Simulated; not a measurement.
# RhI₃ monolayer: electron bands in an electric field

RhI₃ monolayer, with a = 6.780 Å in the plane. Computed with PBE (a plane-wave cutoff of 420 eV and 6 × 6 × 1 k-points). The field stands at right angles to the layer. Each panel has its zero at its own valence-band top.

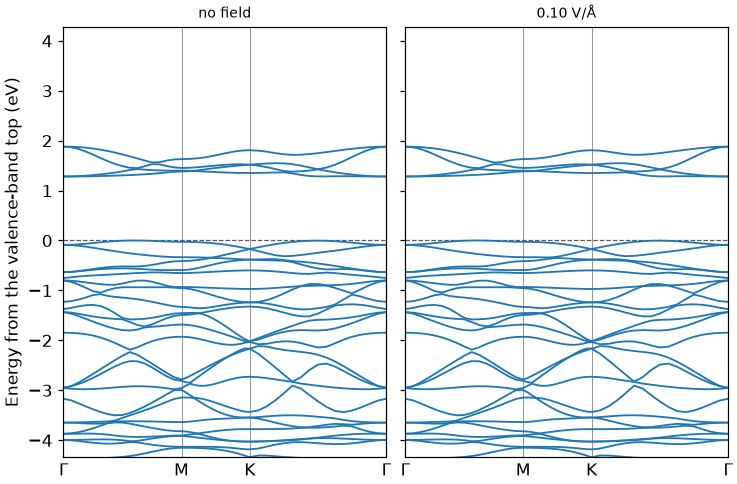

| field | gap on the path (eV) | smallest vertical gap (eV) | valence top | conduction bottom |
| --- | --- | --- | --- | --- |
| no field | 1.28 | 1.29 | between M and Γ (about 38 % of the way from M) | Γ |
| 0.10 V/Å | 1.28 | 1.29 | between M and Γ (about 38 % of the way from M) | Γ |

The gap on this path changes by less than 0.01 eV. Gaps from PBE tend to fall short of measured ones, often by a third or more. Spin–orbit coupling is left out.

Measured cost of the runs behind these results (PBE-D3(BJ), RhI3, 8 atoms, k-mesh 6×6×1, cutoff 420 eV), all on 4 threads of Arm Neoverse V1, shared host:

| run | wall time |
| --- | --- |
| SCF, bands and DOS | 64 s |
| SCF and bands | 64 s |
